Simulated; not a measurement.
**[S2]− at 6 levels**

Wanted: a comparison of 6 runs (U-r2SCAN/STO-3G, U-r2SCAN0/STO-3G, U-revPBE/STO-3G, U-wB97M-V/STO-3G, UPBE/STO-3G, USVWN5/STO-3G) of [S2]−. 

The calculation is run with an electronic-structure code.

31 further runs of the same task are left out: 28 that didn't finish, 3 set aside as unsound or not needed.

### 1 The system as given

[S2]− has 2 atoms, charge -1, and is taken as a doublet. The S2–S1 distance was set to 2.472 Å, away from the relaxed value.

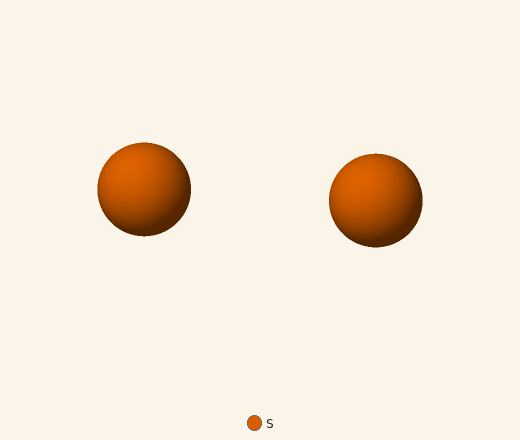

The structure, seen from a chosen angle (sulfur orange).

### 2 A single-point energy at U-r2SCAN/STO-3G (run 1)

molecule.yaml reads:

```yaml
crystal:
  periodic: [false, false, false]
  atoms:
    - {symbol: S, position_ang: [1.017815, -0.864607, -0.644994]}
    - {symbol: S, position_ang: [-0.678550, 0.576410, 0.430000]}
basis:
  gaussian: {orbitals: STO-3G}
total_charge: -1
magnetization: {spin_polarized: true, initial_magnetization: 1}
hamiltonian: {xc: {name: r2SCAN}}
accuracy: high
```

Started as:

```
$ dft run molecule.yaml --threads 1 --pin off --max-ram 2610MiB --events-out events.jsonl --progress --plain --runs-dir runs
```

The log of the run:

```text
Warning: RAYON_NUM_THREADS=1 ignored (pool sized by the plan → 1); use --threads N
Functional definition: r2SCAN
  name "r2SCAN"
  parameter k0 = 0.174
  parameter k1 = 0.065
  parameter a1 = 4.9479
  exchange = r2scan_x(k0 = k0, k1 = k1, a1 = a1)
  correlation = r2scan_c
287 factors; integrals over basis functions are off by at most 8.3e-9 eV
mean field evaluation 1: about -21423.1486 eV, gradient 1.8e0 eV
mean field evaluation 2: about -21423.1845 eV, gradient 6.2e-1 eV
mean field evaluation 4: about -21423.1571 eV, gradient 6.3e-2 eV
mean field evaluation 8: about -21423.1572 eV, gradient 1.9e-4 eV
mean field evaluation 16: about -21421.7974 eV, gradient 2.7e-1 eV
mean field evaluation 32: about -21423.1572 eV, gradient 2.9e-10 eV
mean field -21423.15716427 eV, -787.2865046496 hartree, gradient 2.9e-10 eV, S^2 0.750085; 2 other end points of the search recorded, 0 dependent functions left out
reference -21423.15716466 eV, -787.2865046639 hartree; 17, 16 occupied and 1, 2 virtual orbitals, 287 factors
Total energy: -21423.15716466 eV, -787.2865046639 hartree
```

Run time: 4.5 s. Hardware: 1 thread of Arm Neoverse V1, shared host; peak memory 0.18 GiB.

### 3 A single-point energy at U-r2SCAN0/STO-3G (run 2)

job.yaml reads:

```yaml
crystal:
  periodic: [false, false, false]
  atoms:
    - symbol: S
      position_ang: [1.017815, -0.864607, -0.644994]
    - symbol: S
      position_ang: [-0.678550, 0.576410, 0.430000]
basis:
  gaussian:
    orbitals: STO-3G
total_charge: -1
magnetization:
  spin_polarized: true
  initial_magnetization: 1
hamiltonian:
  xc: {name: r2SCAN0}
accuracy: high
```

Started as:

```
$ dft run job.yaml --threads 1 --pin off --max-ram 2610MiB --events-out events.jsonl --progress --plain --runs-dir runs
```

The log of the run:

```text
Warning: RAYON_NUM_THREADS=1 ignored (pool sized by the plan → 1); use --threads N
Functional definition: r2SCAN0
  name "r2SCAN0"
  parameter a = 0.25
  parameter k0 = 0.174
  parameter k1 = 0.065
  parameter a1 = 4.9479
  exchange = (1 - a)*r2scan_x(k0 = k0, k1 = k1, a1 = a1) + a*exact_x
  correlation = r2scan_c
287 factors; integrals over basis functions are off by at most 8.3e-9 eV
mean field evaluation 1: about -21423.2707 eV, gradient 1.4e0 eV
mean field evaluation 2: about -21423.2949 eV, gradient 2.1e-1 eV
mean field evaluation 4: about -21423.2766 eV, gradient 6.7e-2 eV
mean field evaluation 8: about -21423.2767 eV, gradient 8.8e-4 eV
mean field evaluation 16: about -21423.1008 eV, gradient 1.1e0 eV
mean field -21423.27668148 eV, -787.2908968257 hartree, gradient 1.5e-10 eV, S^2 0.750145; 3 other end points of the search recorded, 0 dependent functions left out
reference -21423.27668178 eV, -787.2908968368 hartree; 17, 16 occupied and 1, 2 virtual orbitals, 287 factors
Total energy: -21423.27668178 eV, -787.2908968368 hartree
```

Run time: 3.6 s. Hardware: 1 thread of Arm Neoverse V1, shared host; peak memory 0.17 GiB.

Runs 3 to 5 aren't shown in full; the table further down has their settings and results.

### 4 A single-point energy at USVWN5/STO-3G (run 6)

input.yaml reads:

```yaml
crystal:
  periodic: [false, false, false]
  atoms:
    - {symbol: S, position_ang: [1.017815, -0.864607, -0.644994]}
    - {symbol: S, position_ang: [-0.678550, 0.576410, 0.430000]}
basis:
  gaussian:
    orbitals: STO-3G
total_charge: -1
magnetization:
  spin_polarized: true
  initial_magnetization: 1
hamiltonian:
  xc: {name: SVWN5}
accuracy: high
```

Started as:

```
$ dft run input.yaml --threads 1 --pin off --max-ram 2610MiB --events-out events.jsonl --progress --plain --runs-dir runs
```

The log of the run:

```text
Warning: RAYON_NUM_THREADS=1 ignored (pool sized by the plan → 1); use --threads N
Functional definition: SVWN5
  name "SVWN5"
  exchange = slater_x
  correlation = vwn5_c
287 factors; integrals over basis functions are off by at most 8.3e-9 eV
mean field evaluation 1: about -21347.3995 eV, gradient 2.1e0 eV
mean field evaluation 2: about -21347.4466 eV, gradient 8.6e-1 eV
mean field evaluation 4: about -21347.4335 eV, gradient 7.3e-2 eV
mean field evaluation 8: about -21347.4344 eV, gradient 5.4e-2 eV
mean field evaluation 16: about -21347.4344 eV, gradient 5.3e-2 eV
mean field evaluation 32: about -21346.1222 eV, gradient 2.7e-1 eV
mean field -21347.43357813 eV, -784.5037141862 hartree, gradient 1.1e-8 eV, S^2 0.750016; 2 other end points of the search recorded, 0 dependent functions left out
reference -21347.43357939 eV, -784.5037142323 hartree; 17, 16 occupied and 1, 2 virtual orbitals, 287 factors
Total energy: -21347.43357939 eV, -784.5037142323 hartree
```

Run time: 0.94 s. Hardware: 1 thread of Arm Neoverse V1, shared host; peak memory 0.092 GiB.

### 5 The series

| run | level | energy (Eh) | ⟨S²⟩ | wall time |
| --- | --- | --- | --- | --- |
| 1 | U-r2SCAN/STO-3G | -787.286505 | 0.750 | 4.5 s |
| 2 | U-r2SCAN0/STO-3G | -787.290897 | 0.750 | 3.6 s |
| 3 | U-revPBE/STO-3G | -787.172550 | 0.750 | 1.9 s |
| 4 | U-wB97M-V/STO-3G | -787.370816 | 0.750 | 14 s |
| 5 | UPBE/STO-3G | -786.949374 | 0.750 | 2.6 s |
| 6 | USVWN5/STO-3G | -784.503714 | 0.750 | 0.94 s |

### 6 Summary of results

```
           quantity          value
run 6: total energy  -784.50371 Eh
        run 6: ⟨S²⟩          0.750
```

In words: Totals of different functionals can't be ranked against each other. In runs 1, 2, 3, 4, 5, 6 the basis is minimal, so the values are rough. All runs together took 27 s, the longest 14 s.
